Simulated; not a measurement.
# Calculations on WCl₂F₅

## 1. Relaxation

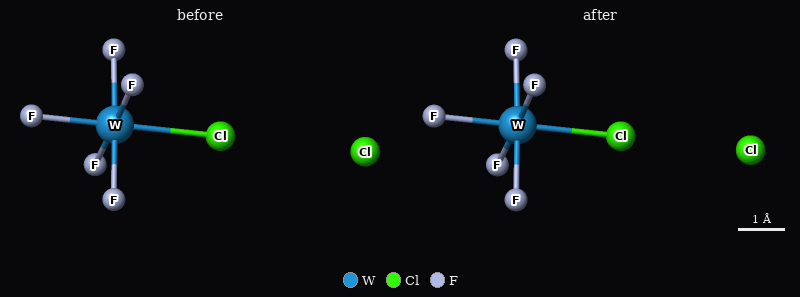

The structure of WCl2F5 (multiplicity 2) before (left) and after (right) a relaxation, at one scale.

Style: ball-and-stick. Shown at a tilt.

The run was meant to prepare an end point of a later path (reaction) calculation, from a guessed geometry; whether the relaxed structure still is that end point isn't judged here.

These are results of an electronic-structure code, UKS PBE/def2-SVP, not measurements. (collinear spin; force threshold 0.03 eV/Å; at most 50 steps)

**Describe what moved and what it gained.**

Over 6 accepted moves (7 points after the start) the energy falls by 1.01 kcal/mol. The largest force component goes from 0.91 to 0.0078 eV/Å. The line search rejected the trial step at point 6 of the run, counted from 0. The forces were under the threshold at step 5 (counted from 0), but the run went on from there. The largest move after the best rigid fit is that of a Cl atom, 0.33 Å. By element the largest moves are Cl 0.33 Å, W 0.06 Å, F 0.06 Å. Near-neighbour distances that change, for instance: Cl–Cl 3.237 → 2.905 Å, Cl–W 2.362 → 2.307 Å. The run took 94 s on 4 threads of Arm Neoverse V2 (shared host), peak memory 0.42 GiB.

Limits of the set-up: the start holds two separate molecules, 3.2 Å apart at their closest, whose relative position is a soft coordinate and is computed without a dispersion correction.

## 2. Relaxation

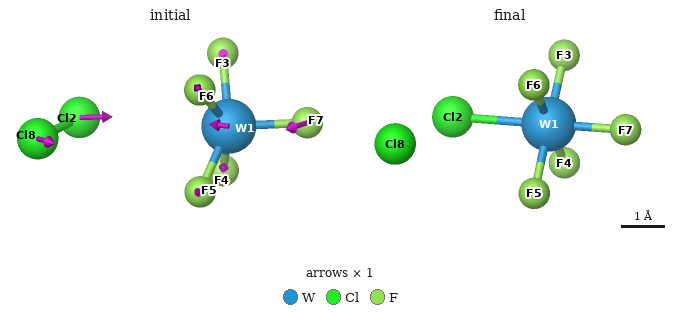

The structure of WCl$_{2}$F$_{5}$ (multiplicity 2) before (left) and after (right) a relaxation, at one scale. The purple arrows give the displacements, at their true length.

The picture is a ball-and-stick view, seen at a tilt.

The run was meant to prepare an end point of a later path (reaction) calculation, from a guessed geometry; whether the relaxed structure still is that end point isn't judged here.

All numbers below come from UKS PBE/def2-SVP. Settings: collinear spin; force threshold 0.03 eV/Å; at most 50 steps.

Describe what moved and what it gained.

The energy falls by 129.3 kJ/mol in 10 geometry steps. Largest force component: 0.26 eV/Å at the start, 0.013 eV/Å at the end. The atom that moves furthest after the best rigid fit is Cl2 (0.78 Å). Largest moves by element: Cl 0.78 Å, F 0.77 Å, W 0.50 Å. Some distances before and after: W1–Cl2 3.585 → 2.338 Å, Cl2–Cl8 2.050 → 2.660 Å, W1–F3 1.878 → 1.864 Å, W1–F7 1.857 → 1.863 Å. New bonds form, among them: W1–Cl2 (3.58 → 2.34 Å). Bond angles that change, for instance: F5–W1–F7 117.0° → 90.1°, F3–W1–F5 154.4° → 179.2°, F3–W1–F4 99.1° → 89.3°.

Limits of the set-up: the start holds two separate molecules, 3.6 Å apart at their closest, whose relative position is a soft coordinate and is computed without a dispersion correction.

## 3. Path

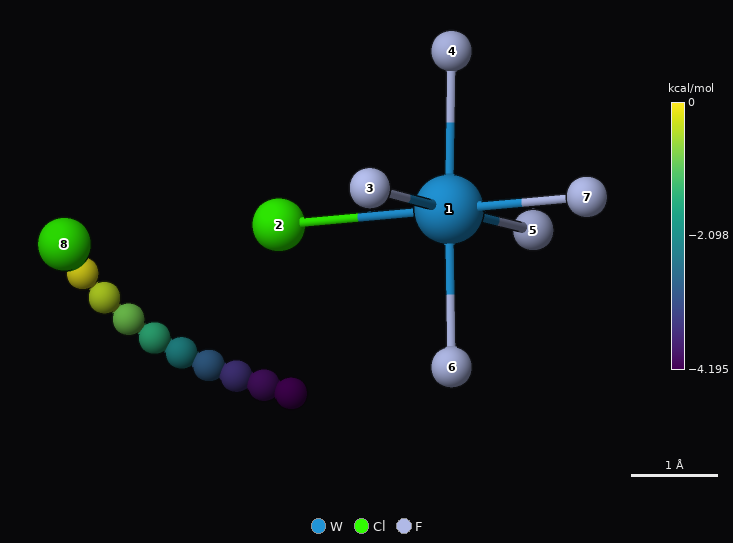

NEB run on WCl$_{2}$F$_{5}$ (multiplicity 2), made up at the start of WClF5 and Cl. Images are numbered from 0 (start) to 10 (end). The start is drawn whole; smaller spheres mark the moving atoms (Cl) in the later images, joined by lines and coloured by the energy of the image relative to the start. Style: ball-and-stick. Shown at a tilt.

Level of theory: UKS PBE/def2-SVP. Run with 9 movable images; climbing image; force threshold 0.05 eV/Å; iteration limit 36; starting path through a guess of the saddle point.

What moves, how far, and at what cost in energy?

No bond forms or breaks between the ends. No barrier shows: the energy is highest at the start, and the end lies 4.20 kcal/mol below the start. The band converged in 9 iterations. The largest component of the band force went from 3.5 to 0.022 eV/Å.

Limits of the set-up: the start holds two separate molecules, 2.9 Å apart at their closest, whose relative position is a soft coordinate and is computed without a dispersion correction.

Cost: 9.7 min on 4 threads of Arm Neoverse V2, on a shared host, peak memory 0.44 GiB.
